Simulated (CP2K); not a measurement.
# AM1 run of CH5O2Si (SMILES CO[SiH2][O])

Aim: the vertical electron affinity of CH5O2Si at AM1, from 2 runs. 

The results are computed with CP2K 2026.2.

## (1) The molecule

CH5O2Si has 9 atoms, charge 0, and is taken as a doublet. As SMILES, `CO[SiH2][O]`. Geometry: relaxed at GFN2-xTB. This is one conformer, not always the lowest.

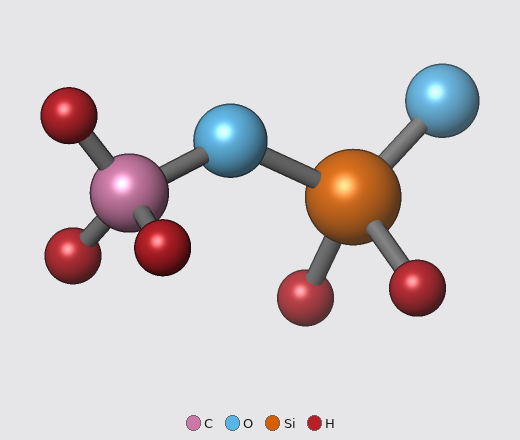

Viewed from a chosen angle; carbon pink, oxygen blue, silicon orange, hydrogen red.

## (2) Energy and forces at AM1

Contents of molecule.inp:

```
&force_eval
    method Quickstep
    &dft
        charge 0
        multiplicity 2
        lsd T
        &qs
            method AM1
            eps_default 1.0E-10
            &se
                &coulomb
                    cutoff [angstrom] 50
                    rc_range [angstrom] 0
                &end coulomb
                &exchange
                    cutoff [angstrom] 50
                    rc_range [angstrom] 0
                &end exchange
            &end se
        &end qs
        &poisson
            periodic NONE
            poisson_solver ANALYTIC
        &end poisson
        &scf
            scf_guess ATOMIC
            eps_scf 1.0E-07
            max_scf 40
            &ot ON
                minimizer CG
                preconditioner FULL_SINGLE_INVERSE
            &end ot
            &outer_scf
                eps_scf 1.0E-07
                max_scf 5
            &end outer_scf
        &end scf
        &print
            &moments
                periodic F
                reference COM
                max_moment 1
            &end moments
            &mo_cubes
                nlumo 5
                nhomo -1
                write_cube F
            &end mo_cubes
            &hirshfeld OFF
            &end hirshfeld
        &end print
    &end dft
    &subsys
        &cell
            abc [angstrom] 12.3 14.6 12.3
            periodic NONE
        &end cell
        &coord
            C      0.079130     1.395550     0.182600
            O      0.636410     0.125280     0.208200
            Si     0.102800    -1.371520    -0.125080
            O      1.100250    -2.512150     0.048540
            H      0.843640     2.110560     0.493430
            H     -0.262740     1.657170    -0.823720
            H     -0.772070     1.467430     0.866860
            H     -1.182830    -1.556220     0.626450
            H     -0.544580    -1.316090    -1.477280
        &end coord
        &topology
            &center_coordinates
            &end center_coordinates
        &end topology
    &end subsys
    &print
        &forces ON
        &end forces
    &end print
&end force_eval

&global
    project molecule
    run_type ENERGY_FORCE
    print_level MEDIUM
&end global
```

Launch:

```console
$ OMP_NUM_THREADS=1 cp2k.psmp -i molecule.inp > molecule.out 2>&1
```

Log:

```text
CP2K| version string:                                       CP2K version 2026.2
[...]
 GLOBAL| Method name                                                        CP2K
[...]
 GLOBAL| Run type                                                   ENERGY_FORCE
[...]
                             - Atoms:                                          9
[...]
                             - Spherical basis functions:                     21
[...]
 Number of electrons:                                                         13
[...]
     1 OT CG       0.80E-01    0.0     0.17567527       -29.5569579569 -2.96E+01
[...]
    24 OT CG       0.62E+00    0.0     0.00000006       -33.7848521554 -1.94E-12
  *** SCF run converged in    24 steps ***
  Core-core repulsion energy [eV]:                           1520.95715787028803
  Core Hamiltonian energy [eV]:                             -1498.04387552537105
  Two-electron integral energy [eV]:                        -1884.49172576738260
  Electronic energy [eV]:                                   -2440.28973840906247
  Total energy [eV]:                                         -919.33258053877432
  Atomic reference energy [eV]:                               917.57166393234070
  Heat of formation [kcal/mol]:                               -40.60770484798997
[...]
 SE_DIPOLE| Moment [Debye]          1.94160188      -1.44716434       0.42679032
 SE_DIPOLE| Derivative [a.u.]       0.00000000       0.00000000       0.00000000
 *** WARNING in qs_scf_post_se.F:140 :: Printing of MO cube files not ***
 *** implemented for Semi-Empirical method.                           ***
 ENERGY| Total FORCE_EVAL ( QS ) energy [hartree]            -33.784852155443964
 FORCES| Atomic forces [hartree/bohr]
 FORCES|   Atom     x               y               z               |f|
 FORCES|      1 -3.96368521E-03 -1.50400199E-02 -2.91386353E-03   1.58241461E-02
 FORCES|      2  4.72597014E-02  8.28980085E-02  2.38433220E-02   9.83568157E-02
 FORCES|      3 -1.54135367E-01  4.68849250E-02 -4.15991238E-02   1.66392291E-01
 FORCES|      4  1.06319095E-01 -1.17940451E-01  1.89383368E-02   1.59913603E-01
 FORCES|      5  1.84499879E-02  1.01155964E-02  6.67719001E-03   2.20751492E-02
 FORCES|      6 -5.27877831E-03  2.22361011E-03 -1.99568376E-02   2.07625940E-02
 FORCES|      7 -1.54918853E-02 -1.56865800E-03  1.37962569E-02   2.08037474E-02
 FORCES|      8  4.11762010E-03 -3.53838594E-03 -1.67223943E-03   5.68078825E-03
 FORCES|      9  2.72331168E-03 -4.03462509E-03  2.88695864E-03   5.65943074E-03
 FORCES| Sum     0.00000000E+00  2.77555756E-16  2.42861287E-16
 FORCES| Total atomic force                                       3.68807270E-16
[...]
```

Wall time 2.1 s (1 thread of Arm Neoverse N1, shared host); peak memory 0.14 GiB.

## (3) The singlet anion

Contents of qs.inp:

```
&GLOBAL
 PROJECT_NAME qs
 RUN_TYPE ENERGY_FORCE
 PRINT_LEVEL MEDIUM
&END GLOBAL

&FORCE_EVAL
 METHOD QS
 &DFT
  CHARGE -1
  &QS
   METHOD AM1
   EPS_DEFAULT 1.0E-10
   &SE
    &COULOMB
     CUTOFF [angstrom] 50
     RC_RANGE [angstrom] 0
    &END COULOMB
    &EXCHANGE
     CUTOFF [angstrom] 50
     RC_RANGE [angstrom] 0
    &END EXCHANGE
   &END SE
  &END QS
  &POISSON
   PERIODIC NONE
   POISSON_SOLVER ANALYTIC
  &END POISSON
  &SCF
   SCF_GUESS ATOMIC
   EPS_SCF 1.0E-07
   MAX_SCF 80
   ADDED_MOS 8
   &DIAGONALIZATION
    ALGORITHM STANDARD
   &END DIAGONALIZATION
   &MIXING
    METHOD DIRECT_P_MIXING
    ALPHA 0.4
   &END MIXING
  &END SCF
  &PRINT
   &MOMENTS
    PERIODIC F
    REFERENCE COM
    MAX_MOMENT 1
   &END MOMENTS
   &MO ON
    ENERGIES T
    OCCUPATION_NUMBERS T
    NDIGITS 6
    &EACH
     QS_SCF 0
    &END EACH
    ADD_LAST NUMERIC
   &END MO
   &HIRSHFELD OFF
   &END HIRSHFELD
  &END PRINT
 &END DFT
 &SUBSYS
  &CELL
   ABC 12.3 14.6 12.3
   PERIODIC NONE
  &END CELL
  &COORD
   C      0.079130     1.395550     0.182600
   O      0.636410     0.125280     0.208200
   Si     0.102800    -1.371520    -0.125080
   O      1.100250    -2.512150     0.048540
   H      0.843640     2.110560     0.493430
   H     -0.262740     1.657170    -0.823720
   H     -0.772070     1.467430     0.866860
   H     -1.182830    -1.556220     0.626450
   H     -0.544580    -1.316090    -1.477280
  &END COORD
  &TOPOLOGY
   &CENTER_COORDINATES
   &END CENTER_COORDINATES
  &END TOPOLOGY
 &END SUBSYS
 &PRINT
  &FORCES ON
  &END FORCES
 &END PRINT
&END FORCE_EVAL
```

Launch:

```console
$ OMP_NUM_THREADS=1 cp2k.psmp qs.inp > qs.out
```

Log:

```text
CP2K| version string:                                       CP2K version 2026.2
[...]
 GLOBAL| Method name                                                        CP2K
[...]
 GLOBAL| Run type                                                   ENERGY_FORCE
[...]
                             - Atoms:                                          9
[...]
                             - Spherical basis functions:                     21
[...]
 Number of electrons:                                                         26
[...]
     1 P_Mix/Diag. 0.40E+00    0.0     0.78257378       -28.4786266134 -2.85E+01
[...]
    17 DIIS/Diag.  0.44E-07    0.0     0.00000005       -33.8953151123 -6.39E-14
  *** SCF run converged in    17 steps ***
  Core-core repulsion energy [eV]:                           1520.95715787028803
  Core Hamiltonian energy [eV]:                             -1536.74864379071573
  Two-electron integral energy [eV]:                        -1813.09388907599464
  Electronic energy [eV]:                                   -2443.29558832871317
  Total energy [eV]:                                         -922.33843045842502
  Atomic reference energy [eV]:                               917.57166393234070
  Heat of formation [kcal/mol]:                              -109.92425618754142
[...]
 SE_DIPOLE| Moment [Debye]          0.76953264      -5.61746971      -0.39833171
 SE_DIPOLE| Derivative [a.u.]       0.00000000       0.00000000       0.00000000
 ENERGY| Total FORCE_EVAL ( QS ) energy [hartree]            -33.895315112252106
 FORCES| Atomic forces [hartree/bohr]
 FORCES|   Atom     x               y               z               |f|
 FORCES|      1  4.93832193E-03 -3.42845693E-02 -2.38267500E-03   3.47202514E-02
 FORCES|      2  4.41294367E-02  1.18416034E-01  2.69070918E-02   1.29204319E-01
 FORCES|      3 -1.29979872E-01 -3.20171811E-02 -4.30521384E-02   1.40617757E-01
 FORCES|      4  8.21853890E-02 -8.10970119E-02  1.57159075E-02   1.16525333E-01
 FORCES|      5  1.68917810E-02  1.29798011E-02  6.52923382E-03   2.22808976E-02
 FORCES|      6 -6.16164079E-03  4.07439534E-03 -1.97756620E-02   2.11102658E-02
 FORCES|      7 -1.62459339E-02  3.37001053E-04  1.35440833E-02   2.11538680E-02
 FORCES|      8  1.81058993E-03  5.68211750E-03  2.30854377E-03   6.39484711E-03
 FORCES|      9  2.43192782E-03  5.90941286E-03  2.05615180E-04   6.39356793E-03
 FORCES| Sum    -8.32667268E-17 -8.04911693E-16  2.22044605E-16
 FORCES| Total atomic force                                       8.39118578E-16
[...]
```

Wall time 0.44 s (1 thread of Arm Neoverse N1, shared host); peak memory 0.14 GiB.

## (4) Results

Level: AM1.

```
                                                  quantity            value
                             doublet CH5O2Si: total energy     -33.78485 Eh
                            doublet CH5O2Si: dipole moment           2.46 D
doublet CH5O2Si: heat of formation at this unrelaxed shape   -40.6 kcal/mol
                 doublet CH5O2Si: largest force on an atom       8.556 eV/Å
                               singlet anion: total energy     -33.89532 Eh
                                singlet anion: HOMO energy         -3.67 eV
                                singlet anion: LUMO energy          6.97 eV
                              singlet anion: HOMO–LUMO gap         10.64 eV
  singlet anion: heat of formation at this unrelaxed shape  -109.9 kcal/mol
                   singlet anion: largest force on an atom       7.231 eV/Å
         vertical electron affinity (to the singlet anion)         3.006 eV
```

**Reading.** At fixed nuclei the extra electron is bound by 3.01 eV (290 kJ/mol). The largest force (doublet CH5O2Si) is 8.56 eV/Å: the shape isn't a stationary point for this species at this level. A minimal valence basis can't be trusted even for the sign of an electron affinity. Mulliken charges (doublet CH5O2Si) run from -0.66 on O2 to +1.37 on Si3. Mulliken charges (singlet anion) run from -0.91 on O4 to +1.42 on Si3.
